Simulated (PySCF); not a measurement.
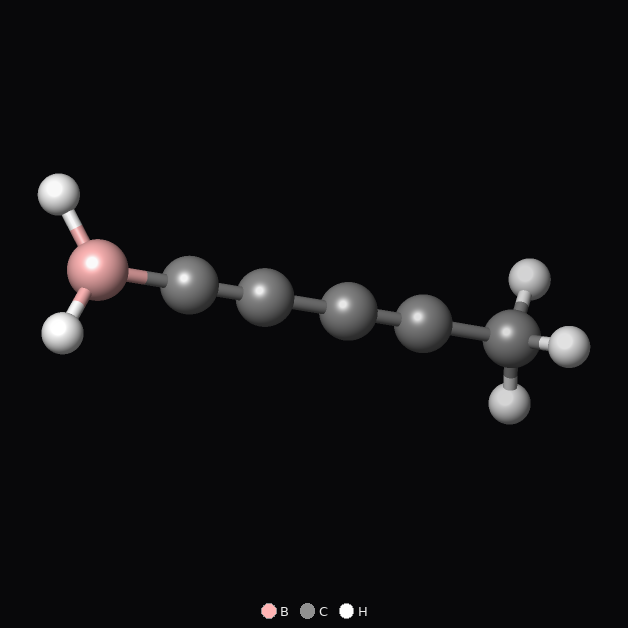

The geometry was computed by an optimisation with PBE0-D3(BJ)/def2-SVP. No frequency run is at hand to confirm it as a minimum. Program: PySCF 2.14.0.

Tabulate HOMO energy (eV) at these levels: B3LYP/pcSseg-2; B97-D/pcSseg-2; BLYP/pcSseg-2; BP86/pcSseg-2; HF/pcSseg-2; KT2/pcSseg-2; KT3/pcSseg-2; LDA/pcSseg-2; OPBE/pcSseg-2; PBE/pcSseg-2.

```tsv
level	HOMO energy (eV)
B3LYP/pcSseg-2	−6.83
B97-D/pcSseg-2	−5.94
BLYP/pcSseg-2	−5.83
BP86/pcSseg-2	−6.08
HF/pcSseg-2	−9.33
KT2/pcSseg-2	−5.99
KT3/pcSseg-2	−6.01
LDA/pcSseg-2	−6.14
OPBE/pcSseg-2	−5.98
PBE/pcSseg-2	−5.99
```

Time and hardware: 10 timed runs behind this (inputs of 11 atoms) took 19 to 46 s of wall time each (median 43 s), on one thread of Arm Neoverse V1. The hosts were shared, so the times are rough.
